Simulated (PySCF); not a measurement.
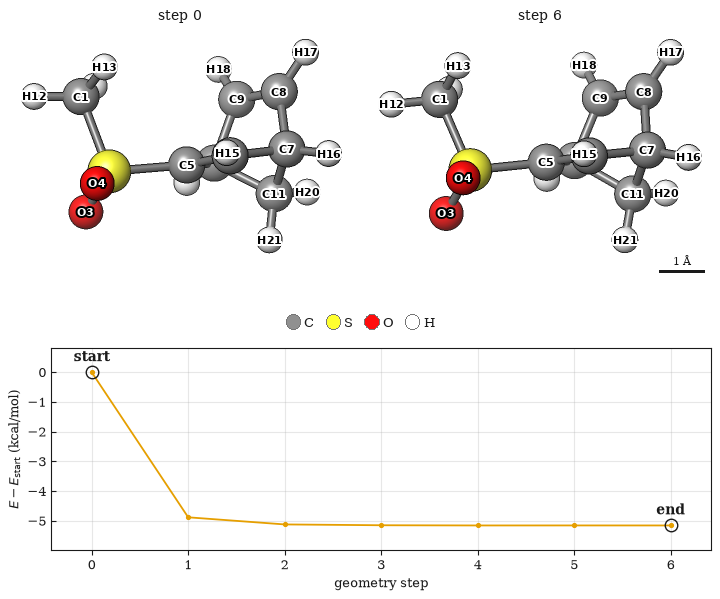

First and last geometry of a relaxation of C8H10O2S, with the history of the run. The picture is a ball-and-stick view, seen at a tilt.

The start comes from GFN2-xTB. Its atoms were then displaced at random by about 0.01 Å.

The calculation used PySCF 2.14.0, density-fitted response routines, PBE0-D3(BJ)/def2-SVP geometry optimisation, gas phase. 

Question: Read the history and describe the run.

Answer: It converged. Over 6 geometry steps the energy falls by 5.15 kcal/mol. The atom that moves furthest after the best rigid fit is an O atom (0.20 Å). Largest moves by element: O 0.20 Å, H 0.19 Å, C 0.10 Å, S 0.06 Å. Some distances before and after: C–S 1.838 → 1.785 Å, C–H 1.065 → 1.099 Å, C–C 1.313 → 1.337 Å, O–S 1.438 → 1.462 Å. Among the angles between lasting bonds that change: S–C–H 104.5° → 109.0°, H–C–H 114.3° → 110.2°, S–C–C 129.0° → 125.8°. The run took 3.2 min on 1 thread of Arm Neoverse V1, with other jobs on the host.
